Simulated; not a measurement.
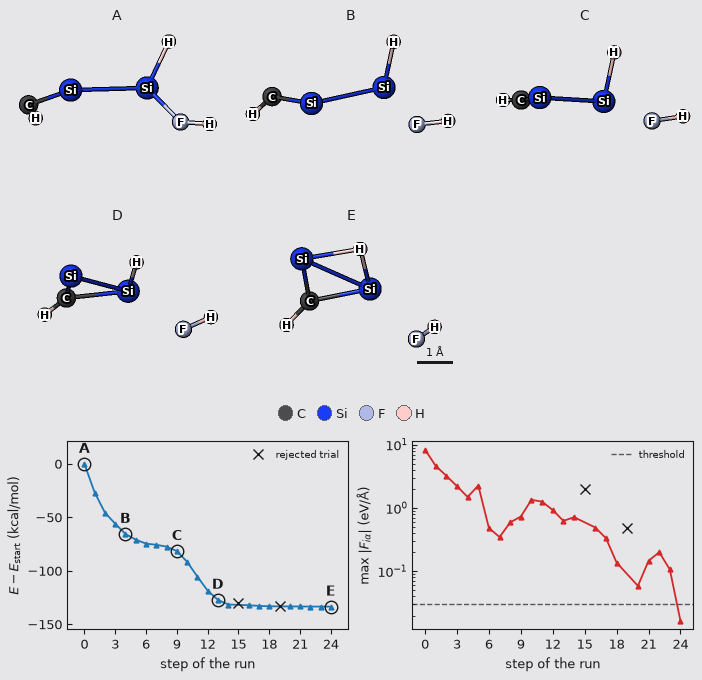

Frames of a relaxation of CH$_{3}$FSi$_{2}$, marked on the history of the run. The picture is a ball-and-stick view, seen at a tilt.



Theory: RKS PBE-D4/def2-SVP. (force threshold 0.03 eV/Å; at most 250 steps)

What happens along the run?

The energy falls by 133.4 kcal/mol in 22 accepted moves (24 points after the start). Largest force component: 8.3 eV/Å at the start, 0.016 eV/Å at the end. The line search rejected the trial steps at points 15, 19 of the run, counted from 0. The atom that moves furthest after the best rigid fit is the C atom (1.36 Å). Largest moves by element: C 1.36 Å, H 1.29 Å, Si 0.92 Å, F 0.66 Å. Near-neighbour distances that change, for instance: C–Si 3.526 → 1.792 Å, H–Si 3.193 → 1.726 Å, F–Si 1.602 → 2.793 Å, Si–Si 2.275 → 2.563 Å. New bonds form: C–Si (3.53 → 1.79 Å). Bonds break: F–Si (1.60 → 2.79 Å). Bond angles that change, for instance: C–Si–Si 123.6° → 44.3°, Si–Si–H 114.0° → 42.0°, Si–C–H 123.7° → 134.7°. Among other motions, torsion angles change about C–Si by about 170°, Si–Si by about 60°. The run took 21 s on 2 threads of Intel Xeon Platinum 8488C, with other jobs on the host. From step 0 to 4: a Si atom moves most (0.56 Å), energy −65.5 kcal/mol. From step 4 to 9: an H atom moves most (0.67 Å), energy −16.0 kcal/mol. From step 9 to 13: Si and H atoms move most (0.60 Å), energy −45.6 kcal/mol. From step 13 to 24: an H atom moves most (0.57 Å), energy −6.35 kcal/mol.

```
step  E − E(0), kcal/mol  largest force component, eV/Å      note
   0                0.00                         8.3410          
   1              -26.69                         4.6223          
   2              -45.54                         3.2282          
   3              -55.88                         2.2075          
   4              -65.45                         1.4905          
   5              -70.72                         2.2670          
   6              -74.49                         0.4822          
   7              -75.56                         0.3476          
   8              -77.29                         0.5920          
   9              -81.44                         0.7339          
  10              -91.42                         1.3467          
  11             -105.31                         1.2589          
  12             -118.39                         0.9272          
  13             -127.01                         0.6253          
  14             -131.37                         0.7163          
  15             -130.10                         1.9701  rejected
  16             -132.03                         0.4916          
  17             -132.65                         0.3328          
  18             -133.03                         0.1371          
  19             -133.03                         0.4844  rejected
  20             -133.18                         0.0588          
  21             -133.21                         0.1463          
  22             -133.27                         0.2003          
  23             -133.31                         0.1068          
  24             -133.36                         0.0165
```
